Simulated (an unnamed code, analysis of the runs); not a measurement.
# Transmission past a defect: (2,2) C nanotube, divacancy of C and C, part 4 of 5

Wanted: the relaxed defect and the transmission past it, beside the channels of the perfect wire.

unnamed code; DFT PBE, plane waves, PAW; relaxation of a wire's period (the session's first sound run).

So far. Step 3 (Bands of the perfect wire, box 9.5 × 9.5 Å): At the computed energy nearest the Fermi level there are 2 channels a spin. Step 4 (Relaxation of the scattering region): The largest force component on a free atom ends at 0.043 eV/Å, under the limit of 0.07.  2 atoms of the wire itself, hydrogen apart, moved by over 0.45 Å, up to 0.76 Å.

## (5) The open system

This step: DFT PBE, plane waves, PAW; transmission of a junction in a wire (unnamed code).

The cell is now read as a scatterer between two semi-infinite leads, named by two sites one period apart. The scattering states in its self-consistent potential are matched to the leads' states at each energy. One point across is taken, as for a wire in vacuum.

input.yaml

```yaml
crystal:
  lattice:
    - [9.512, 0.0, 0.0]
    - [0.0, 9.512, 0.0]
    - [0.0, 0.0, 23.241208054]
  atoms:
    - { symbol: C, position: [0.623207161, 0.582076958, 0.0] }
    - { symbol: C, position: [0.634051142, 0.436873265, 0.0] }
    - { symbol: C, position: [0.417923042, 0.623207161, 0.055555556] }
    - { symbol: C, position: [0.563126735, 0.634051142, 0.055555556] }
    - { symbol: C, position: [0.436873265, 0.365948858, 0.055555556] }
    - { symbol: C, position: [0.582076958, 0.376792839, 0.055555556] }
    - { symbol: C, position: [0.365948858, 0.563126735, 0.0] }
    - { symbol: C, position: [0.376792839, 0.417923042, 0.0] }
    - { symbol: C, position: [0.623207161, 0.582076958, 0.111111111] }
    - { symbol: C, position: [0.634051142, 0.436873265, 0.111111111] }
    - { symbol: C, position: [0.417923042, 0.623207161, 0.166666667] }
    - { symbol: C, position: [0.563126735, 0.634051142, 0.166666667] }
    - { symbol: C, position: [0.436873265, 0.365948858, 0.166666667] }
    - { symbol: C, position: [0.582076958, 0.376792839, 0.166666667] }
    - { symbol: C, position: [0.365948858, 0.563126735, 0.111111111] }
    - { symbol: C, position: [0.376792839, 0.417923042, 0.111111111] }
    - { symbol: C, position: [0.623207161, 0.582076958, 0.222222222] }
    - { symbol: C, position: [0.634051142, 0.436873265, 0.222222222] }
    - { symbol: C, position: [0.417923042, 0.623207161, 0.277777778] }
    - { symbol: C, position: [0.563126735, 0.634051142, 0.277777778] }
    - { symbol: C, position: [0.436873265, 0.365948858, 0.277777778] }
    - { symbol: C, position: [0.582076958, 0.376792839, 0.277777778] }
    - { symbol: C, position: [0.365948858, 0.563126735, 0.222222222] }
    - { symbol: C, position: [0.376792839, 0.417923042, 0.222222222] }
    - { symbol: C, position: [0.6175575379, 0.5828589119, 0.3338994612] }
    - { symbol: C, position: [0.633771734, 0.433447407, 0.3350243409] }
    - { symbol: C, position: [0.4031003603, 0.6328951682, 0.3905935294] }
    - { symbol: C, position: [0.5441711117, 0.6391698094, 0.3813049365] }
    - { symbol: C, position: [0.4364535068, 0.37084361, 0.3909563581] }
    - { symbol: C, position: [0.5904571094, 0.3654376769, 0.3911738052] }
    - { symbol: C, position: [0.3619453959, 0.5650472572, 0.3346315273] }
    - { symbol: C, position: [0.3781018073, 0.4180026253, 0.3349957407] }
    - { symbol: C, position: [0.6595354646, 0.361120696, 0.443938602] }
    - { symbol: C, position: [0.3393140807, 0.6375052651, 0.5004947834] }
    - { symbol: C, position: [0.4410861936, 0.3730628527, 0.4987288078] }
    - { symbol: C, position: [0.5976919426, 0.361491724, 0.4973428425] }
    - { symbol: C, position: [0.3487407656, 0.5763630181, 0.4470925758] }
    - { symbol: C, position: [0.3830868597, 0.4231386377, 0.44570959] }
    - { symbol: C, position: [0.6311851949, 0.5639718243, 0.563160804] }
    - { symbol: C, position: [0.6456604973, 0.42353889, 0.5538419136] }
    - { symbol: C, position: [0.4145292837, 0.6225701135, 0.6094127147] }
    - { symbol: C, position: [0.5646956451, 0.6284075717, 0.6105359377] }
    - { symbol: C, position: [0.4368030533, 0.3674209903, 0.6094475181] }
    - { symbol: C, position: [0.5846539019, 0.3729025745, 0.6098182262] }
    - { symbol: C, position: [0.3536106225, 0.5697782999, 0.5532622679] }
    - { symbol: C, position: [0.3815858969, 0.4182504395, 0.5534877389] }
    - { symbol: C, position: [0.623207161, 0.582076958, 0.666666667] }
    - { symbol: C, position: [0.634051142, 0.436873265, 0.666666667] }
    - { symbol: C, position: [0.417923042, 0.623207161, 0.722222222] }
    - { symbol: C, position: [0.563126735, 0.634051142, 0.722222222] }
    - { symbol: C, position: [0.436873265, 0.365948858, 0.722222222] }
    - { symbol: C, position: [0.582076958, 0.376792839, 0.722222222] }
    - { symbol: C, position: [0.365948858, 0.563126735, 0.666666667] }
    - { symbol: C, position: [0.376792839, 0.417923042, 0.666666667] }
    - { symbol: C, position: [0.623207161, 0.582076958, 0.777777778] }
    - { symbol: C, position: [0.634051142, 0.436873265, 0.777777778] }
    - { symbol: C, position: [0.417923042, 0.623207161, 0.833333333] }
    - { symbol: C, position: [0.563126735, 0.634051142, 0.833333333] }
    - { symbol: C, position: [0.436873265, 0.365948858, 0.833333333] }
    - { symbol: C, position: [0.582076958, 0.376792839, 0.833333333] }
    - { symbol: C, position: [0.365948858, 0.563126735, 0.777777778] }
    - { symbol: C, position: [0.376792839, 0.417923042, 0.777777778] }
    - { symbol: C, position: [0.623207161, 0.582076958, 0.888888889] }
    - { symbol: C, position: [0.634051142, 0.436873265, 0.888888889] }
    - { symbol: C, position: [0.417923042, 0.623207161, 0.944444444] }
    - { symbol: C, position: [0.563126735, 0.634051142, 0.944444444] }
    - { symbol: C, position: [0.436873265, 0.365948858, 0.944444444] }
    - { symbol: C, position: [0.582076958, 0.376792839, 0.944444444] }
    - { symbol: C, position: [0.365948858, 0.563126735, 0.888888889] }
    - { symbol: C, position: [0.376792839, 0.417923042, 0.888888889] }
kpoints:
  mp_grid: { grid: [1, 1, 4] }
scf:
  occupations: { method: fermi_dirac, width: 0.05 }
hamiltonian:
  xc: pbe
output:
  transmission:
    e_range: [-1.5, 1.5]
    de: 0.05
    kmesh: [1, 1]
    reduced_basis: true
    leads: [[62, 0]]
  dos: { projected: true, e_range: [-4, 3] }
  write_potential: true
  write_density: true
  volumetric_format: npy
  elf: true
basis:
  ecutwfc: "340 eV"
```

Run with:

```sh
$ dft run input.yaml --threads 8 --pin off --max-ram 16384MiB --backend cpu --events-out ev --progress --plain --runs-dir out
```

Numbers of over 12 decimals in the logs are rounded to 6 here.

Log:

```text
[...]
Crystal: 70 atoms, lattice volume = 2102.821 Å³
Basis set: ecut = 340 eV, 29909 PW (Γ)
Bands: 210, of which v1, the nominal top of the filled ones, is band 140 counted from 1 (139 counted from 0)
Symmetry: 1 space group operations
[...]
k-points: 3 of 4 (time reversal used)
[...]
SCF iter   1: F=—  HF=-17485.237566 eV  |F-HF|=—  |Δ(HF+E_count)|=         —  Δρ=1.27e-2  dr2=1.45e1  ethr=1.77e-3  ⟨swp⟩=8.0  Hψ=3445  notcnv=0  defer=132
[...]
SCF iter  13: F=-17484.501780 eV  HF=-17484.501780 eV  |F-HF|=2.12e-9  |Δ(HF+E_count)|=   2.08e-8  Δρ=8.27e-7  dr2=2.09e-8  ethr=3.57e-11  ⟨swp⟩=29.7  Hψ=4818  notcnv=0
SCF 1 converged in 13 iterations: F = -17484.501780 eV  dr2 = 2.09e-8
[...]
transmission: 4 of 40 steps passed
transmission: 15 of 40 steps passed
[...]
transmission: 40 of 40 steps passed
WARN: The output density's exchange-correlation potential varies sharply where the density is thin. Do not read a vacuum level from v_tot or v_xc, or from such a field of the output density. On a cell that repeats whose density bears no net charge and no dipole along the vacuum's axis use v_es (v_loc + v_h of the components); under efield.dipole_correction with no amplitude use v_es + v_field, which holds any externa [...]
SCF converged after 13 iterations
Free energy (F): -17484.501780 eV
[...]
Internal energy: -17484.336576 eV  (E = F + TS)
E sigma→0 (E₀):  -17484.419178 eV
Entropy (-TS):   -0.165203 eV (-2.360 meV/atom)
Fermi energy:    -1.248029 eV
[...]
--- Band table (eV) ---
  k-point 0: bands = [... 136 lower, -1.4841, -1.4120, -1.3928, -1.3088, -1.2351, -1.0539, -0.9531, -0.8967, ... 66 higher]
  k-point 1: bands = [... 136 lower, -1.5348, -1.4360, -1.3979, -1.3008, -1.2037, -1.0654, -0.9816, -0.8626, ... 66 higher]
  k-point 2: bands = [... 136 lower, -1.6334, -1.4419, -1.4080, -1.2921, -1.1796, -1.0668, -1.0113, -0.8380, ... 66 higher]
--- Transmission ---
  basis      : 641 plane waves across, 40 finite elements along
  points     : 1, standing for a mesh of 1 x 1
[...]
crystal 0  : C8, at the sites [62, 0], period 2.5824 Å, over 15.49 Å; its Hamiltonian steps by up to 33.6 meV: too much for a lead, lay more layers or, if its atoms are ordered, name the step of that order
[...]
channels       : 2.000000e0 a spin
[...]
junction   : crystal 0 to crystal 0, -0.12 to 20.54 Å
    transmission   : 5.836295e-1 a spin
[...]
```

Run time: 3.1 min. Hardware: 8 threads of Arm Neoverse V2, shared host; peak memory 5.6 GiB.

This step gave:

```
energy at zero smearing                                      : -17484.4192 eV
transmission at the energy nearest the Fermi level, one spin : 0.5836
step of the lead's Hamiltonian                               : 33.6 meV
```

Table of transmission, one spin by energy, zero at the Fermi level:

| energy (eV) | transmission, one spin |
| --- | --- |
| -1.400 | 0.529 |
| -1.200 | 0.00311 |
| -1.000 | 0.0669 |
| -0.800 | 0.275 |
| -0.600 | 0.520 |
| -0.400 | 0.811 |
| -0.300 | 0.976 |
| -0.200 | 0.246 |
| -0.050 | 0.682 |
| 0.000 | 0.584 |
| 0.200 | 0.106 |
| 0.350 | 0.977 |
| 0.400 | 0.167 |
| 0.600 | 0.0990 |
| 0.800 | 0.180 |
| 1.000 | 0.320 |
| 1.200 | 0.583 |
| 1.400 | 1.01 |

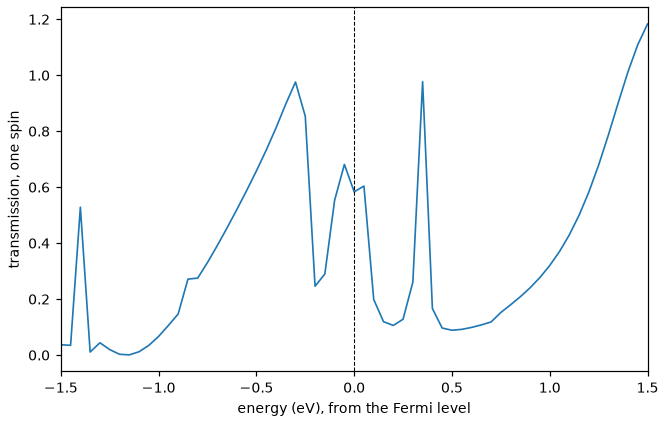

Transmission, one spin, plotted against energy.

Table of open channels of the lead, one spin by energy, zero at the Fermi level:

| energy (eV) | open channels of the lead, one spin |
| --- | --- |
| -1.400 | 1 |
| -1.200 | 1 |
| -1.000 | 1 |
| -0.800 | 1 |
| -0.600 | 1 |
| -0.400 | 1 |
| -0.200 | 2 |
| 0.000 | 2 |
| 0.200 | 2 |
| 0.400 | 2 |
| 0.600 | 2 |
| 0.800 | 3 |
| 1.000 | 3 |
| 1.200 | 3 |
| 1.400 | 3 |

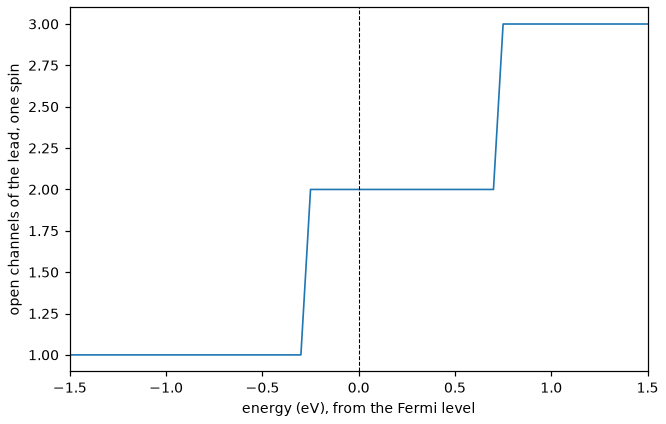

Open channels of the lead, one spin, plotted against energy.

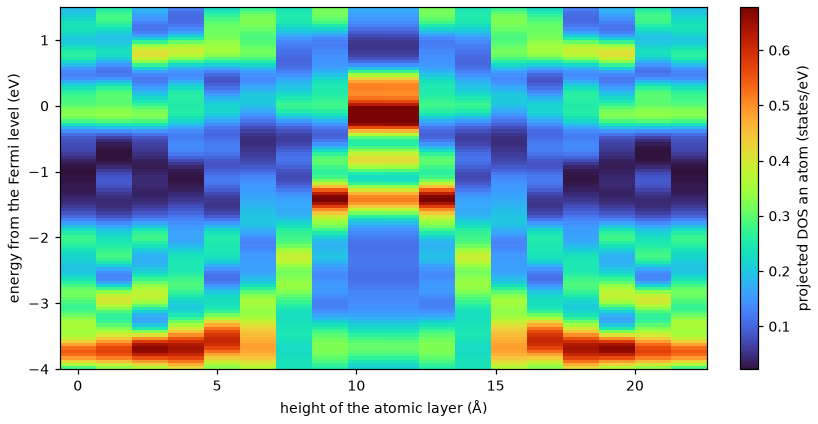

Projected DOS an atom over height of the atomic layer and energy from the Fermi level.  broadened by a Gaussian of 0.15 eV, since few k-points sample the long cell.

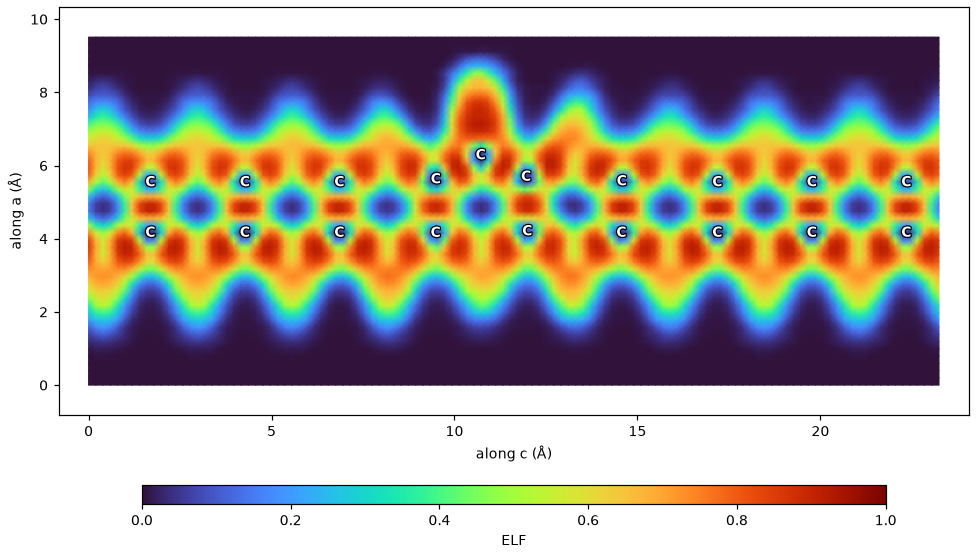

ELF in the ca plane at fractional y = 0.361, with atoms of C within 0.2 Å of it. It is the smooth field of the valence electrons, not physical close to the nuclei.

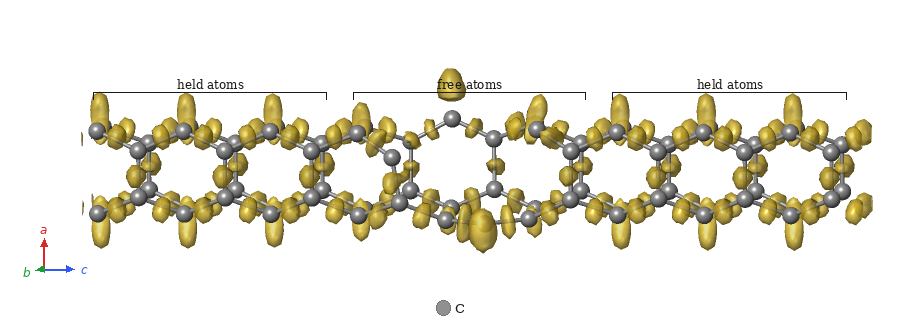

Surface of ELF = 0.85.

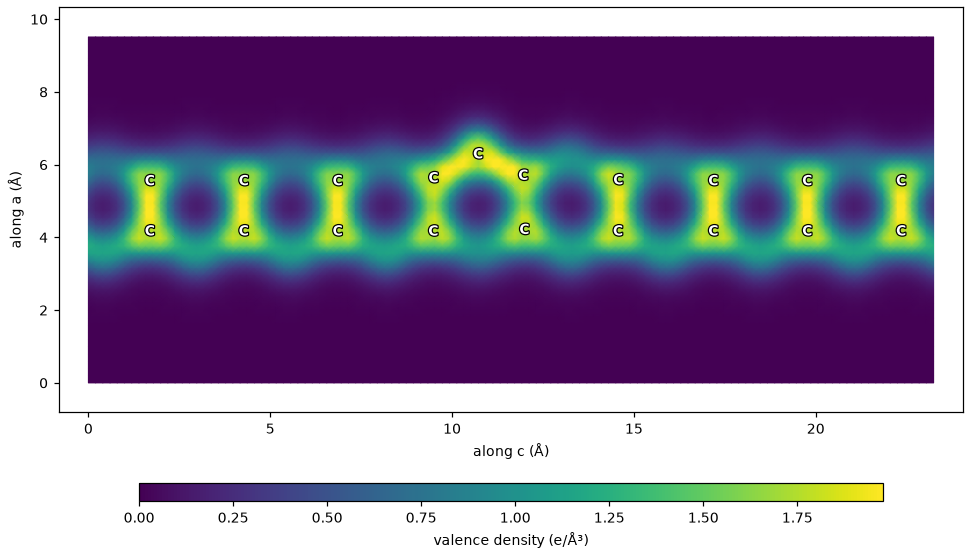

Valence density in the ca plane at fractional y = 0.361, with atoms of C within 0.2 Å of it. It is the smooth field of the valence electrons, not physical close to the nuclei.

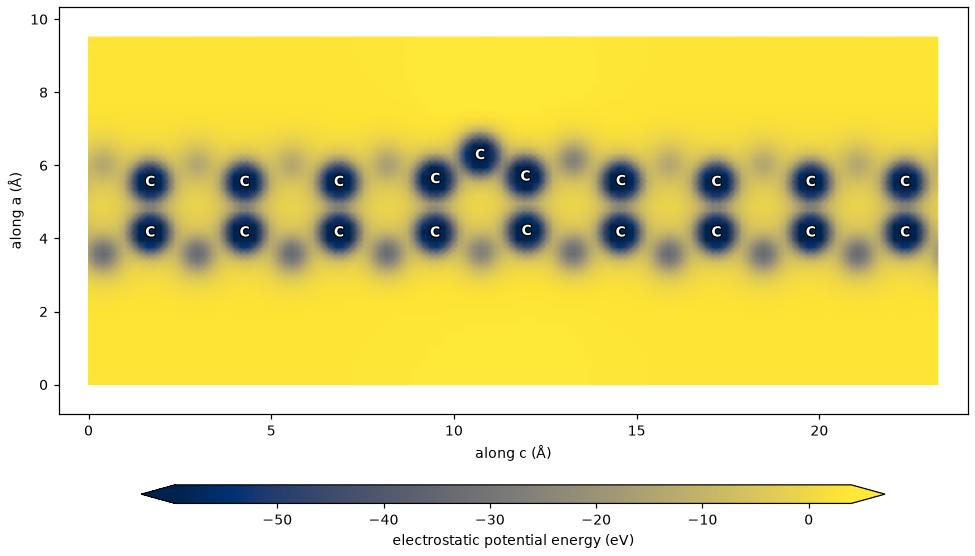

Electrostatic potential energy in the ca plane at fractional y = 0.361, with atoms of C within 0.2 Å of it. With pseudopotentials it is smooth inside the atoms' cores, unlike the true potential.

The transmission at the computed energy nearest the Fermi level is 0.584, with 2 channels a spin open in the lead. The lead's Hamiltonian steps by 33.6 meV, which the program calls too much for a lead.

## (6) Conductance and thermopower from T(E)

This step: Landauer integrals over the computed T(E), interpolated linearly between its energies (analysis of the runs above).

Conductance and thermopower are moments of T(E) over the thermal window; sliding the window along E stands for a gate that leaves T(E) rigid.

This step gave:

* conductance at 300 K, interpolated from T(E): 0.5832 G₀
* thermopower at 300 K: 14.12 μV/K
* Lorenz number over L0: 0.7966

T(E) held rigid; rough near sharp steps of T(E). Table of conductance at 300 K by shift of the leads' level:

| shift of the leads' level (eV) | conductance at 300 K (G₀) |
| --- | --- |
| -1.150 | 0.00769 |
| -1.000 | 0.0711 |
| -0.900 | 0.169 |
| -0.750 | 0.335 |
| -0.600 | 0.521 |
| -0.450 | 0.734 |
| -0.350 | 0.877 |
| -0.200 | 0.457 |
| -0.050 | 0.599 |
| 0.050 | 0.481 |
| 0.200 | 0.138 |
| 0.350 | 0.524 |
| 0.450 | 0.156 |
| 0.600 | 0.101 |
| 0.750 | 0.152 |
| 0.900 | 0.243 |
| 1.000 | 0.324 |
| 1.150 | 0.506 |

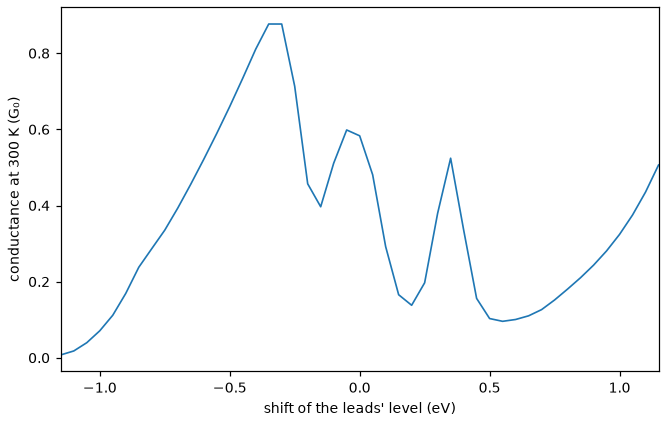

Conductance at 300 K against shift of the leads' level.

T(E) held rigid; rough near sharp steps of T(E). The thermopower at 300 K by shift of the leads' level:

| shift of the leads' level (eV) | thermopower at 300 K (μV/K) |
| --- | --- |
| -1.150 | -76.9 |
| -1.000 | -74.4 |
| -0.900 | -55.6 |
| -0.750 | -23.6 |
| -0.600 | -18.7 |
| -0.450 | -14.9 |
| -0.350 | -5.84 |
| -0.200 | 53.0 |
| -0.050 | -7.71 |
| 0.050 | 44.6 |
| 0.200 | -15.1 |
| 0.350 | 6.55 |
| 0.450 | 99.9 |
| 0.600 | -10.1 |
| 0.750 | -26.2 |
| 0.900 | -21.2 |
| 1.000 | -21.3 |
| 1.150 | -22.3 |

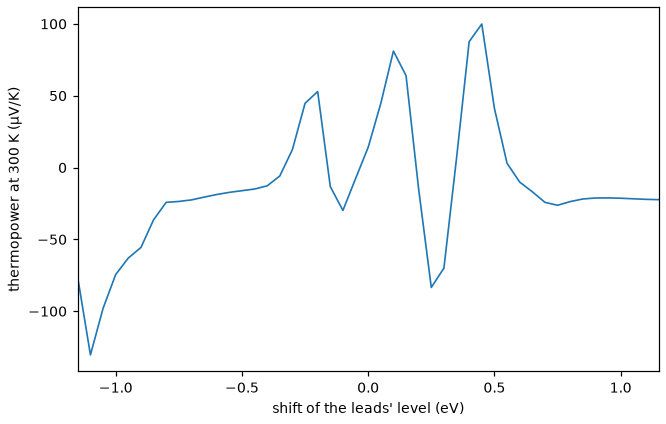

Thermopower at 300 K, plotted against shift of the leads' level.

(Continued in part 5 of 5.)

[Logs are printed without paths, hosts, clocks, repeated set-up lines and the standing remarks that a program may print on its own settings, such as how far it seeks lower states.]

[Hosts, paths, dates, database ids (printed as entryN), source tags and the programs' standing remarks are cut or masked in the printed files.]
